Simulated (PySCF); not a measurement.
## C$_{2}$H$_{2}$F$_{2}$: spin–spin coupling calculation

The run: spin–spin coupling calculation of C$_{2}$H$_{2}$F$_{2}$. Method and program: B3LYP/pcJ-1 indirect spin-spin coupling, non-relativistic, gas phase (PySCF 2.14.0).

The geometry comes from this level: PBE0-D3(BJ)/def2-SVP. Figures and captions count atoms from 1; the log counts them from 0 in places.

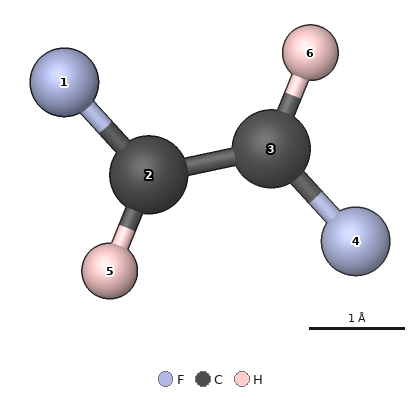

The input geometry (ball-and-stick view, seen on its broad side; atoms are numbered from 1 in the order of the input). Bond lengths as drawn: C–C 1.33 Å, C–F 1.33 Å and C–H 1.09 Å.

## The input
```
{"job": {"xc": "B3LYP", "basis": "pcJ-1", "kind": "j"}, "charge": 0, "multiplicity": 1}
F      1.410115     0.554676     0.457809
C      0.607570    -0.211843    -0.271127
C     -0.598951     0.212719    -0.631334
F     -1.400870    -0.554320    -1.360403
H      1.015503    -1.190262    -0.538126
H     -1.007115     1.191092    -0.364492
```

The first line tells a small driver script what to run in PySCF; the rest is the geometry in Å.

Machine: 1 CPU thread, shared host.

Command:
```bash
OMP_NUM_THREADS=1 python <driver script> task.json out
```

## What the program printed
```
coarse grid: 5584 points
cycle   1  E = -276.9806235189  dE =  4.731e-01  |g| = 5.458e-01  |ddm| = 2.017e+00
cycle   2  E = -276.9320336838  dE =  4.859e-02  |g| = 8.095e-01  |ddm| = 7.320e-01
cycle   3  E = -277.0219017153  dE = -8.987e-02  |g| = 6.494e-02  |ddm| = 4.644e-01
cycle   4  E = -277.0226024868  dE = -7.008e-04  |g| = 1.471e-02  |ddm| = 4.088e-02
cycle   5  E = -277.0226505333  dE = -4.805e-05  |g| = 3.734e-03  |ddm| = 1.231e-02
cycle   6  E = -277.0226532929  dE = -2.760e-06  |g| = 1.554e-04  |ddm| = 2.406e-03
final grid: 56368 points
cycle   7  E = -277.0568032819  dE = -1.042e-04  |g| = 4.600e-03  |ddm| = 8.363e-03
cycle   8  E = -277.0567994599  dE =  3.822e-06  |g| = 6.709e-03  |ddm| = 5.701e-03
cycle   9  E = -277.0568067758  dE = -7.316e-06  |g| = 5.890e-04  |ddm| = 3.522e-03
cycle  10  E = -277.0568068164  dE = -4.063e-08  |g| = 2.474e-04  |ddm| = 5.214e-04
cycle  11  E = -277.0568068286  dE = -1.220e-08  |g| = 1.063e-05  |ddm| = 1.642e-04
cycle  12  E = -277.0568068286  dE =  9.607e-12  |g| = 1.148e-05  |ddm| = 1.506e-05
```

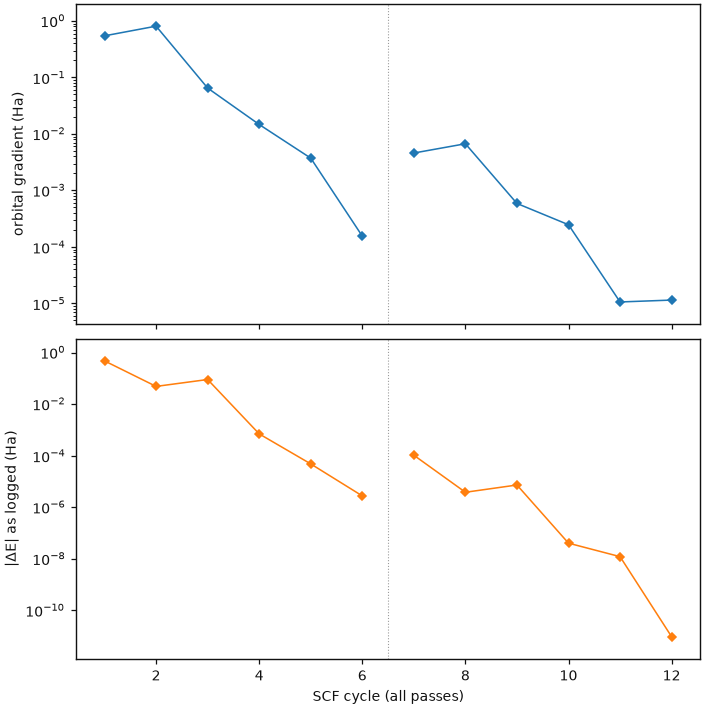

Convergence of the self-consistent field: orbital gradient and size of the energy change against the SCF cycle. The dotted line marks the change from a coarse to the final integration grid. The first 6 cycles use a coarse grid, the final grid takes over at cycle 7, and the field converges after 12 cycles in all.

```
converged SCF energy = -277.0568068286

Indirect spin-spin couplings (Hz)
  i      j    bonds     total        FC       PSO       DSO        SD
  0 F    1 C    1   -327.397  -321.895    -4.477     0.652    -1.678
  0 F    2 C    2     48.292    42.598   -11.724    -0.200    17.618
  0 F    3 F    3   -164.660   -23.261  -174.974    -1.782    35.357
  0 F    4 H    2     81.726    76.699     8.958    -1.984    -1.946
  0 F    5 H    3      1.610     2.249     0.355    -0.451    -0.543
  1 C    2 C    1    122.514   126.694    -9.671     0.277     5.214
  1 C    3 F    2     48.425    42.696   -11.692    -0.199    17.620
  1 C    4 H    1    205.880   204.769    -0.416     1.055     0.472
  1 C    5 H    2      6.818     8.437    -1.070    -0.421    -0.128
  2 C    3 F    1   -327.348  -321.863    -4.463     0.652    -1.674
  2 C    4 H    2      6.804     8.424    -1.070    -0.421    -0.128
  2 C    5 H    1    205.924   204.813    -0.416     1.055     0.472
  3 F    4 H    3      1.651     2.287     0.357    -0.450    -0.544
  3 F    5 H    2     81.709    76.673     8.965    -1.986    -1.943
  4 H    5 H    3     10.846    11.027     2.807    -3.327     0.339
```

## Results in brief

| quantity | value |
| --- | --- |
| outcome | converged |
| total energy | −277.056807 hartree |
| HOMO | −7.26 eV |
| LUMO | 0.08 eV |
| dipole moment | 0.00 D |
| wall time | 9 s |
| peak memory | 0.49 GiB |

Hardware: one thread of Intel Xeon. The machine was shared with other jobs.
